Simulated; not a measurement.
**The stack of 1T-HfS2 under 1T-CaF2, shifted by two thirds of the diagonal under a gate**

How does the stack of 1T-HfS2 under 1T-CaF2, shifted by two thirds of the diagonal take up charge from its gate?

Main program and level: unnamed code; plane-wave DFT, PBE-D3(BJ), built-in PAW, in the first sound run; inputs show where later runs differ.

## Step 1: Set-up

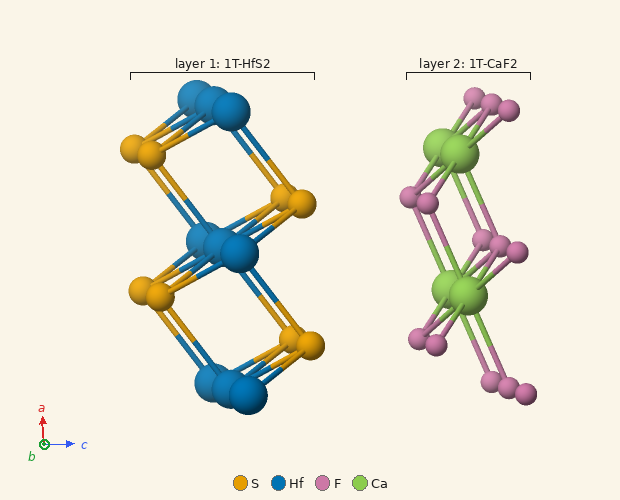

The starting structure, seen from the side, with the c axis across the page (sulfur orange, hafnium blue, fluorine pink, calcium green). 2×2×1 cells are drawn. Bonds to atoms that aren't drawn are left out. Some periodic images of atoms are drawn too.

The cell holds 6 atoms: 2 S, 1 Hf, 2 F and 1 Ca. Its edges and angles: a = 3.610 Å, b = 3.610 Å, c = 46.800 Å, α = 90.0°, β = 90.0°, γ = 120.0°. Regions: layer 1: 1T-HfS2, 3 atoms (2 S and 1 Hf); layer 2: 1T-CaF2, 3 atoms (2 F and 1 Ca). Vacuum lies along c.

## Step 2: Relaxing the slab

The starting cell is a guess, so the in-plane lattice and the atoms are relaxed first, with the slab cut off from its images along the normal.

Input file input.yaml:

```yaml
crystal:
  lattice:
    - [3.61, 0.0, 0.0]
    - [-1.805, 3.1263517077, 0.0]
    - [0.0, 0.0, 46.8001044218]
  atoms:
    - { symbol: S, position: [0.6666666667, 0.3333333333, 0.4155973633] }
    - { symbol: Hf, position: [0.0, 0.0, 0.4499152268] }
    - { symbol: S, position: [0.3333333333, 0.6666666667, 0.4842330903] }
    - { symbol: F, position: [0.3333333333, 0.6666666667, 0.5451303903] }
    - { symbol: Ca, position: [0.6666666667, 0.3333333333, 0.5647665135] }
    - { symbol: F, position: [0.0, 0.0, 0.5844026367] }
  periodic: [true, true, false]
kpoints:
  mp_grid: { grid: [12, 12, 1] }
hamiltonian:
  xc: pbe
  dispersion: d3bj
scf:
  occupations: { method: fermi_dirac, width: 0.05 }
  convergence: { dr2_threshold: 1.0e-09 }
relax:
  f_tol: 0.004
  max_steps: 90
  cell: {}
output:
  write_potential: true
  write_density: true
  volumetric_format: npy
```

Launch:

```sh
$ dft run input.yaml --threads 8 --pin off --max-ram 12288MiB --backend cpu --events-out ev --progress --plain --runs-dir out
```

Numbers of over 12 decimals in the logs are rounded to 6 here.

What it wrote:

```text
Warning: relax.cell: scf.convergence.dr2_threshold = 1e-9 eV is looser than the 1.87257888237e-10 eV advised for a relaxation that steers and ends on the stress (1e-10 eV for each atom of the cell: 6, times the square of relax.cell.stress_2d_tol = 0.05 N/m over 17.9 Å (the atoms' height at the walk's start and 5 Å past either face), 2.793e-2 GPa, over a crystal's default 0.05). What an SCF threshold leaves in a stress goes as its square root, and in the free energy as the threshold itself, and one threshold admits the most on a small cell: [figures from the program's tests cut] Set scf.convergence.dr2_threshold to 1.87257888237e-10 eV or tighter. [rest of the remark cut]
Engine: dft, aarch64-unknown-linux-gnu
Pseudopotentials: kind: paw
Pseudopotential: S, paw, valence charge 6, recommended cutoff 420 eV (normal), S.paw
Pseudopotential: Hf, paw, valence charge 26, recommended cutoff 420 eV (normal), Hf.paw
Pseudopotential: F, paw, valence charge 7, recommended cutoff 420 eV (normal), F.paw
Pseudopotential: Ca, paw, valence charge 10, recommended cutoff 420 eV (normal), Ca.paw
Functional definition: PBE
  parameter kappa = 0.804
  parameter beta = 0.066725
  exchange = pbe_x(kappa = kappa, mu = beta*pi^2/3)
  correlation = pbe_c(beta = beta)
Crystal: 6 atoms, lattice volume = 528.192 Å³
Basis set: ecut = 420 eV, 10201 PW (Γ), exchange–correlation on 50×50×640 points (8 copies of the dense FFT grid, shifted against one another)
Bands: 38, of which v1, the nominal top of the filled ones, is band 31 counted from 1 (30 counted from 0)
Symmetry: 6 space group operations
Space group: P3m1 (ITA 156), of the structure as read, at distance tolerance 8.1e-5 Å
k-points: 19 of 144 (time reversal used)
Non-local potential: S, projectors of the file, l = 0: 2, l = 1: 2, l = 2: 2
Non-local potential: Hf, projectors of the file, l = 0: 3, l = 1: 2, l = 2: 2, l = 3: 3
Non-local potential: F, projectors of the file, l = 0: 2, l = 1: 2, l = 2: 1
Non-local potential: Ca, projectors of the file, l = 0: 3, l = 1: 2, l = 2: 2
PAW form: soft (Blöchl's): semilocal exchange-correlation on the pseudo side does not see the compensation charge
PAW one-centre angular grid: S, 110 points (default); XC on 64 Gauss nodes
PAW one-centre angular grid: Hf, 590 points (default); XC on 64 Gauss nodes
PAW one-centre angular grid: F, 110 points (default); XC on 64 Gauss nodes
PAW one-centre angular grid: Ca, 110 points (default); XC on 64 Gauss nodes
Initial density: superposition of atomic densities (neutral atoms: chi_scale 0, normalization atom), corrected by the library's trained network
Initial wavefunctions: pseudopotential atomic-orbital guess
Functional: x = pbe(κ = 0.804, μ = 0.219515), c = pbe(β = 0.066725)
SCF iter   1: F=—  HF=-20970.349593 eV  |F-HF|=—  |Δ(HF+E_count)|=         —  Δρ=1.05e-3  dr2=1.74e-2  ethr=1.77e-3  ⟨swp⟩=18.2  Hψ=5440  notcnv=0  defer=8
preconditioner: auto → Resta (q_TF=auto, 1.909 Å⁻¹)  ε∞=1.7  [insulator: Δε(μ)=0.790 eV  Ē_g=13.935 eV  σ=0.050 eV  W_gap=1.00  n_scr=28 (ndim 8)  ℏωp=11.7 eV  f_vac=0.768  D(μ)=0.00/eV (n_scr^D=0)  ε∞_Penn≈1.7  vacuum switching on, ρ_ref=1.4e-2 e/Å³]
SCF iter   2: F=—  HF=-20970.353524 eV  |F-HF|=—  |Δ(HF+E_count)|=   3.93e-3  Δρ=1.05e-3  dr2=4.00e-2  ethr=2.80e-5  ⟨swp⟩=3.8  Hψ=1836  notcnv=0  defer=33
SCF iter   3: F=—  HF=-20970.349828 eV  |F-HF|=—  |Δ(HF+E_count)|=   3.70e-3  Δρ=5.14e-4  dr2=4.94e-3  ethr=2.80e-5  ⟨swp⟩=3.2  Hψ=1086  notcnv=0  defer=33
SCF iter   4: F=—  HF=-20970.349711 eV  |F-HF|=—  |Δ(HF+E_count)|=   1.17e-4  Δρ=3.15e-4  dr2=5.61e-4  ethr=7.97e-6  ⟨swp⟩=2.8  Hψ=1170  notcnv=0  defer=33
SCF iter   5: F=—  HF=-20970.349764 eV  |F-HF|=—  |Δ(HF+E_count)|=   5.28e-5  Δρ=1.30e-4  dr2=6.11e-5  ethr=9.04e-7  ⟨swp⟩=2.8  Hψ=1201  notcnv=0  defer=33
SCF iter   6: F=—  HF=-20970.349927 eV  |F-HF|=—  |Δ(HF+E_count)|=   1.63e-4  Δρ=4.47e-5  dr2=1.91e-5  ethr=9.86e-8  ⟨swp⟩=2.9  Hψ=1412  notcnv=0  defer=33
SCF iter   7: F=—  HF=-20970.349927 eV  |F-HF|=—  |Δ(HF+E_count)|=   3.55e-7  Δρ=1.90e-5  dr2=1.35e-6  ethr=3.08e-8  ⟨swp⟩=2.7  Hψ=1097  notcnv=0  defer=33
SCF iter   8: F=—  HF=-20970.350029 eV  |F-HF|=—  |Δ(HF+E_count)|=   1.02e-4  Δρ=4.24e-6  dr2=8.68e-8  ethr=2.18e-9  ⟨swp⟩=3.5  Hψ=1743  notcnv=0  defer=33
SCF iter   9: F=—  HF=-20970.350029 eV  |F-HF|=—  |Δ(HF+E_count)|=   3.51e-8  Δρ=1.62e-6  dr2=8.39e-9  ethr=1.40e-10  ⟨swp⟩=2.9  Hψ=1490  notcnv=0  defer=33
SCF iter  10: F=—  HF=-20970.350029 eV  |F-HF|=—  |Δ(HF+E_count)|=   4.46e-8  Δρ=6.17e-7  dr2=1.37e-9  ethr=1.35e-11  ⟨swp⟩=3.0  Hψ=1429  notcnv=0  defer=33
SCF iter  11: F=-20970.350029 eV  HF=-20970.350029 eV  |F-HF|=8.00e-11  |Δ(HF+E_count)|=   1.11e-9  Δρ=2.19e-7  dr2=2.10e-10  ethr=1.61e-12  ⟨swp⟩=11.9  Hψ=5390  notcnv=0
SCF 1 converged in 11 iterations: F = -20970.350029 eV  dr2 = 2.10e-10
  greatest PAW one-centre occupation: 0.999 electrons in one spin orbital (limit 2), on the Hf atom at site 1 (counted from 0), in its partial waves of l = 0
relax step   1: F+E_penalty+E_count = -20970.35002918 eV  Δ(F+E_penalty+E_count) = +0.000e0 eV  max|allowed force component| = 1.879e0 eV/Å  Δτ_max = 0.0000 Å  P = -2.991 N/m  Ω = 528.192 Å³  fix = [c, alpha, beta]  reactions: c -0.000 N/m  (11 SCF iters, accepted)
Crystal: 6 atoms, lattice volume = 526.800 Å³
Basis set: ecut = 420 eV, 10153 PW (Γ), exchange–correlation on 50×50×640 points (8 copies of the dense FFT grid, shifted against one another)
Initial density: handed on by an earlier stage of this run
Initial wavefunctions: those handed on with the density
iter 1 solved again at ethr=3.66e-4 eV; its pass at ethr=3.10e-3 eV (dr2=2.27e-1 eV) is discarded
SCF iter   1: F=—  HF=-20970.679613 eV  |F-HF|=—  |Δ(HF+E_count)|=         —  Δρ=3.93e-3  dr2=2.88e-1  ethr=3.66e-4  ⟨swp⟩=3.4  Hψ=4560  notcnv=0
eigensolver tolerance schedule calibrated: the retry pair's looser diagonalisation under-reported the residual by θ = 0.21 (0.23/decade); ethr = c·dr2/N_el runs at the constant in force after the calibration composes with the one it found (an armed cap, an earlier calibration), c = 1.9e-2
preconditioner: auto → Resta (q_TF=auto, 1.910 Å⁻¹)  ε∞=1.7  [insulator: Δε(μ)=1.181 eV  Ē_g=14.079 eV  σ=0.050 eV  W_gap=1.00  n_scr=28 (ndim 8)  ℏωp=11.7 eV  f_vac=0.773  D(μ)=0.00/eV (n_scr^D=0)  ε∞_Penn≈1.7  vacuum switching on, ρ_ref=1.4e-2 e/Å³]
SCF iter   2: F=—  HF=-20970.631840 eV  |F-HF|=—  |Δ(HF+E_count)|=   4.78e-2  Δρ=2.20e-3  dr2=7.37e-2  ethr=8.90e-5  ⟨swp⟩=5.4  Hψ=2103  notcnv=0  defer=5
[...]
SCF iter   7: F=—  HF=-20970.639446 eV  |F-HF|=—  |Δ(HF+E_count)|=   8.48e-5  Δρ=4.43e-5  dr2=6.90e-6  ethr=6.26e-8  ⟨swp⟩=3.4  Hψ=1485  notcnv=0  defer=37
SCF iter   8: F=—  HF=-20970.639450 eV  |F-HF|=—  |Δ(HF+E_count)|=   4.21e-6  Δρ=1.31e-5  dr2=3.70e-7  ethr=1.11e-8  ⟨swp⟩=3.1  Hψ=1412  notcnv=0  defer=37
SCF iter   9: F=—  HF=-20970.639555 eV  |F-HF|=—  |Δ(HF+E_count)|=   1.05e-4  Δρ=4.12e-6  dr2=8.88e-8  ethr=5.97e-10  ⟨swp⟩=3.1  Hψ=1555  notcnv=0  defer=38
SCF iter  10: F=—  HF=-20970.639555 eV  |F-HF|=—  |Δ(HF+E_count)|=   3.52e-8  Δρ=1.65e-6  dr2=6.97e-9  ethr=1.43e-10  ⟨swp⟩=3.1  Hψ=1673  notcnv=0  defer=38
SCF iter  11: F=—  HF=-20970.639555 eV  |F-HF|=—  |Δ(HF+E_count)|=   6.08e-9  Δρ=5.32e-7  dr2=1.12e-9  ethr=1.12e-11  ⟨swp⟩=3.1  Hψ=1439  notcnv=0  defer=38
SCF iter  12: F=-20970.639555 eV  HF=-20970.639555 eV  |F-HF|=2.62e-10  |Δ(HF+E_count)|=  8.51e-10  Δρ=1.95e-7  dr2=5.92e-10  ethr=1.61e-12  ⟨swp⟩=11.4  Hψ=5411  notcnv=0
SCF 3 converged in 12 iterations: F = -20970.639555 eV  dr2 = 5.92e-10
relax step   3: F+E_penalty+E_count = -20970.63955546 eV  Δ(F+E_penalty+E_count) = -2.568e-2 eV  max|allowed force component| = 1.149e-1 eV/Å  Δτ_max = 0.1906 Å  P = -0.226 N/m  Ω = 527.845 Å³  energy of the carried Pulay correction = +1.006e-4 eV  fix = [c, alpha, beta]  reactions: c -0.000 N/m  (12 SCF iters, accepted)
[...]
relax step   4: F+E_penalty+E_count = -20970.64167076 eV  Δ(F+E_penalty+E_count) = -2.115e-3 eV  max|allowed force component| = 1.474e-2 eV/Å  Δτ_max = 0.0384 Å  P = -0.058 N/m  Ω = 527.188 Å³  energy of the carried Pulay correction = +2.916e-4 eV  fix = [c, alpha, beta]  reactions: c -0.000 N/m  (10 SCF iters, accepted)
[...]
relax step   5: F+E_penalty+E_count = -20970.64170460 eV  Δ(F+E_penalty+E_count) = -3.383e-5 eV  max|allowed force component| = 3.729e-3 eV/Å  Δτ_max = 0.0060 Å  P = -0.008 N/m  Ω = 527.239 Å³  energy of the carried Pulay correction = +2.767e-4 eV  fix = [c, alpha, beta]  reactions: c -0.000 N/m  (8 SCF iters, accepted)
Initial wavefunctions: pseudopotential atomic-orbital guess (no wavefunctions were taken with the density)
iter 1 solved again at ethr=6.35e-7 eV; its pass at ethr=3.10e-3 eV (dr2=3.94e-4 eV) is discarded
SCF iter   1: F=—  HF=-20970.641183 eV  |F-HF|=—  |Δ(HF+E_count)|=         —  Δρ=5.73e-6  dr2=4.61e-8  ethr=6.35e-7  ⟨swp⟩=5.4  Hψ=8502  notcnv=0
eigensolver tolerance schedule: the retry pair's looser diagonalisation over-reported the residual by 8553.04 of it (diagonalisation noise at an unbounded share of the residual, at the tolerance the schedule requests for it); recorded, not acted on — ethr = c·dr2/N_el stays at c = 1.0e-1
preconditioner: auto → Resta (q_TF=auto, 1.910 Å⁻¹)  ε∞=1.7  [insulator: Δε(μ)=1.186 eV  Ē_g=14.034 eV  σ=0.050 eV  W_gap=1.00  n_scr=28 (ndim 8)  ℏωp=11.7 eV  f_vac=0.768  D(μ)=0.00/eV (n_scr^D=0)  ε∞_Penn≈1.7  vacuum switching on, ρ_ref=1.4e-2 e/Å³]
SCF iter   2: F=—  HF=-20970.641427 eV  |F-HF|=—  |Δ(HF+E_count)|=   2.44e-4  Δρ=2.84e-6  dr2=7.33e-8  ethr=7.43e-11  ⟨swp⟩=6.2  Hψ=2929  notcnv=0
SCF iter   3: F=—  HF=-20970.641427 eV  |F-HF|=—  |Δ(HF+E_count)|=  7.06e-10  Δρ=1.94e-6  dr2=3.39e-8  ethr=7.43e-11  ⟨swp⟩=2.7  Hψ=1003  notcnv=0
SCF iter   4: F=—  HF=-20970.641427 eV  |F-HF|=—  |Δ(HF+E_count)|=  5.97e-10  Δρ=1.05e-6  dr2=1.31e-9  ethr=5.47e-11  ⟨swp⟩=2.4  Hψ=839  notcnv=0
SCF iter   5: F=-20970.641427 eV  HF=-20970.641427 eV  |F-HF|=1.75e-10  |Δ(HF+E_count)|=   1.55e-9  Δρ=3.74e-7  dr2=3.76e-10  ethr=1.61e-12  ⟨swp⟩=19.7  Hψ=6490  notcnv=0
SCF 6 converged in 5 iterations: F = -20970.641427 eV  dr2 = 3.76e-10
relax step   6: F+E_penalty+E_count = -20970.64142657 eV  Δ(F+E_penalty+E_count) = +2.780e-4 eV  max|allowed force component| = 3.729e-3 eV/Å  Δτ_max = 0.0000 Å  P = -0.012 N/m  Ω = 527.239 Å³  fix = [c, alpha, beta]  reactions: c -0.000 N/m  stress off target by 1.17e-2 N/m on what of the cell is left free  SCF on the basis re-selected at this cell (its energy is not comparable with the rows above)  (5 SCF iters)
basis re-selected at this cell: Δ(F+E_penalty+E_count) = +2.780e-4 eV, ΔP = -0.004 N/m vs the last step (what re-selecting the basis moved, of the pressure what is left beyond the Pulay correction that the steps carried, after the strain that the cell walked since its last selection, with what the two solves' SCF thresholds leave and, on support functions, any second-order correction that the steps lacked; it is no m [...]
WARN: The output density's exchange-correlation potential varies sharply where the density is thin. Do not read a vacuum level from v_tot or v_xc, or from such a field of the output density. On a cell that repeats whose density bears no net charge and no dipole along the vacuum's axis use v_es (v_loc + v_h of the components); under efield.dipole_correction with no amplitude use v_es + v_field, which holds any externa [...]
SCF converged after 5 iterations
Free energy (F): -20970.641427 eV
Harris-Foulkes:  -20970.641427 eV  (|F-HF|=1.75e-10)
Internal energy: -20970.641426 eV  (E = F + TS)
E sigma→0 (E₀):  -20970.641426 eV
Entropy (-TS):   -0.000000 eV (-0.000 meV/atom)
Fermi energy:    -5.704437 eV
--- Per-component energies (eV) ---
  E_band       = -1258.551616
  E_kinetic    = 1327.541974
  E_local      = -269780.204167  (includes V_loc(G=0)·N_el)
  E_nonlocal   = -976.721016
  E_hartree    = 133885.626874
  E_xc         = -792.744859
  E_vxc        = -818.791448  (∫ρ·V_xc dr)
  E_paw        = -9386.894411  (= ΣΔE_a)
  E_vpaw       = 1218.364671  (= ΣTr[D̂ρ^β])
  E_aug_tail   = 0.004113  (compensation charges beyond the density's cutoff)
  E_ewald      = 124753.809875
  E_disp       = -1.059810  (pairwise vdW)
  E_smearing   = -0.000000  (= −TS)
  E_closure    = -0.000000  (closes the sum)
  Σ components = -20970.641427   (vs F -20970.641427, Δ=0.00e0)
--- Forces (eV/Å), atoms counted from 1 ---
  atom   1  S      0.00000000     0.00000000    -0.00040229
  atom   2  Hf     0.00000000    -0.00000000    -0.00262461
  atom   3  S      0.00000000    -0.00000000     0.00372909
  atom   4  F     -0.00000000    -0.00000000     0.00144764
  atom   5  Ca     0.00000000     0.00000000    -0.00097007
  atom   6  F      0.00000000     0.00000000    -0.00117909
  max |Σ_I F_I| component: 6.76e-7 eV/Å
--- 2D stress c σ (N/m, compression-positive) ---
       -0.011720      -0.000000      -0.000000
       -0.000000      -0.011720      -0.000000
       -0.000000      -0.000000      -0.000000
  P = ½ c Tr σ = -0.0117 N/m
--- Band table (eV; the first three rows and the last of 19) ---
  k-point 0: bands = [... 27 lower, -8.8923, -7.1784, -6.2734, -6.2734, -4.2171, -4.2171, -3.5174, -1.6456, ... 3 higher]
  k-point 1: bands = [... 27 lower, -8.8502, -7.0087, -6.7952, -6.4786, -4.1949, -3.9602, -3.3590, -1.5068, ... 3 higher]
  k-point 2: bands = [... 27 lower, -8.7483, -7.8146, -6.8659, -6.7836, -4.3683, -3.4342, -2.9911, -1.4697, ... 3 higher]
  k-point 18: bands = [... 27 lower, -9.1308, -8.1955, -8.1248, -8.1144, -3.4353, -2.6699, -2.6469, -0.4867, ... 3 higher]
  the weakly bound empty levels are not read free of the cell's end (no_gap_told)
--- Relaxed structure (5 steps of the walk, 5 accepted, 1 SCFs on fresh bases) ---
  F+E_penalty+E_count = -20970.64142657 eV   max|allowed force component| = 3.729e-3 eV/Å   (the final SCF, on the basis selected at the relaxed cell)
  cell:  # Å, volume = 527.2394 Å³
    - [3.606743, -2.4106741341099295e-19, 0]
    - [-1.803371, 3.123531, 0]
    - [0, 0, 46.8001044218]
  atoms:
    - { symbol: S, position: [0.666667, 0.333333, 0.416069] }
    - { symbol: Hf, position: [-2.5284387015508725e-18, 0, 0.447280] }
    - { symbol: S, position: [0.333333, 0.666667, 0.478430] }
    - { symbol: F, position: [0.333333, 0.666667, 0.547178] }
    - { symbol: Ca, position: [0.666667, 0.333333, 0.567333] }
    - { symbol: F, position: [3.216484273905387e-18, 0, 0.587755] }
```

It took 31 s on 8 threads of Arm Neoverse V2, shared host; peak memory 1.3 GiB; 3.9 min of CPU time.

Relaxation path:

```csv
step,energy less that of the first step (eV),largest force component (eV/Å),volume (Å³)
1,0.0000,1.8787,528.19
2,-0.2638,0.4673,526.80
3,-0.2895,0.1149,527.85
4,-0.2916,0.0147,527.19
5,-0.2917,0.0037,527.24
6*,-0.2914,0.0037,527.24
```

Relaxation steps marked * repeat the geometry before them on a plane-wave basis chosen anew for their cell, so energy and pressure can jump there.

Forces are held to the 6 operations that the run works with; a distortion that breaks them can't arise in this run.

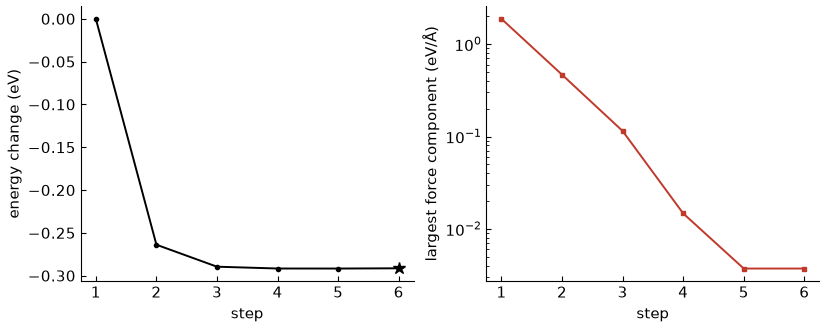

Energy and largest force along the relaxation. Stars mark steps on a basis chosen anew.

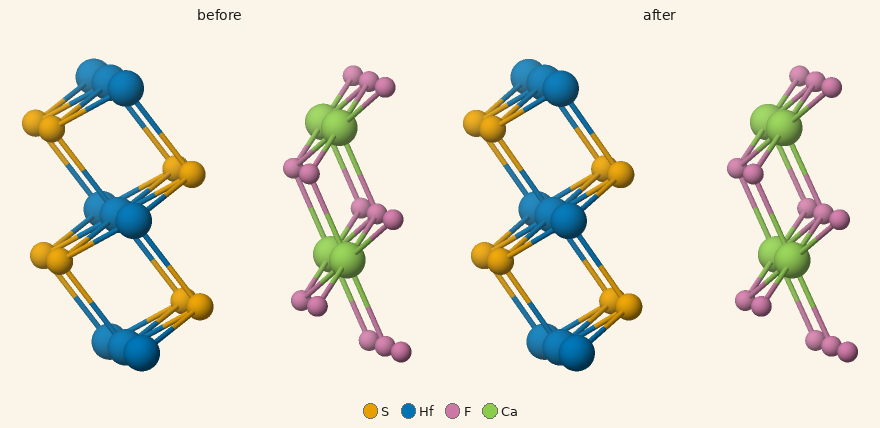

The structure before and after the relaxation, drawn at the same scale. Bonds to atoms that aren't drawn are left out.

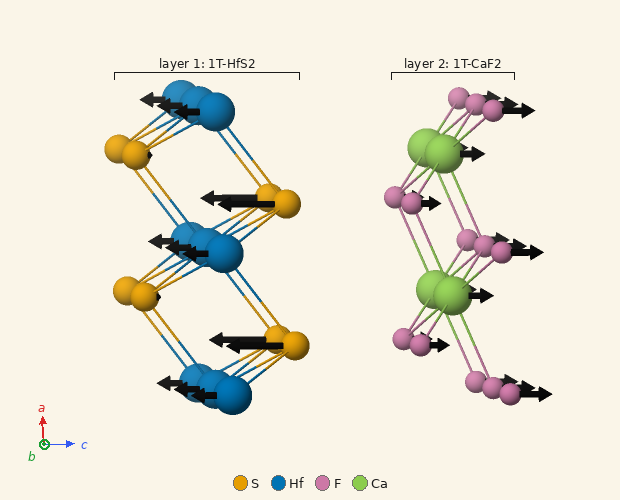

Displacements in the relaxation, exaggerated, measured against the changing cell; the longest in the cell stands for 0.27 Å. Bonds to atoms that aren't drawn are left out. 2×2×1 cells are drawn. Some periodic images of atoms are drawn too.

```csv
cell as run,before,after,change
a (Å),3.610,3.607,-0.1 %
b (Å),3.610,3.607,-0.1 %
```

The atoms that moved most (Å, along periodic axes as changes of fractional coordinates times the final cell, across vacuum about the mean position):

```csv
atom,dx,dy,dz,length
S3,0.000,0.000,-0.272,0.272
F6,0.000,0.000,0.157,0.157
Hf2,0.000,0.000,-0.123,0.123
Ca5,0.000,0.000,0.120,0.120
F4,0.000,0.000,0.096,0.096
S1,0.000,0.000,0.022,0.022
```

The relaxed structure:

```xyz
6
Lattice="3.6067 0.0000 0.0000 -1.8034 3.1235 0.0000 0.0000 0.0000 46.8001" Properties=species:S:1:pos:R:3
S     1.8034    1.0412   19.4721
Hf    0.0000    0.0000   20.9328
S     0.0000    2.0824   22.3906
F     0.0000    2.0824   25.6080
Ca    1.8034    1.0412   26.5513
F     0.0000    0.0000   27.5070
```

The lattice constant a goes from 3.610 to 3.607 Å.

(Part 1 of 5 ends here.)

[Logs are printed without paths, hosts, clocks, repeated set-up lines and the standing remarks that a program may print on its own settings, such as how far it seeks lower states.]

[Hosts, paths, dates, database ids (printed as entryN), source tags and the programs' standing remarks are cut or masked in the printed files.]

[Maps of the electrostatic potential energy from the program leave out the sawtooth potential of an applied field or a dipole correction, so their vacuum need not be flat; planar profiles and work functions include it.]
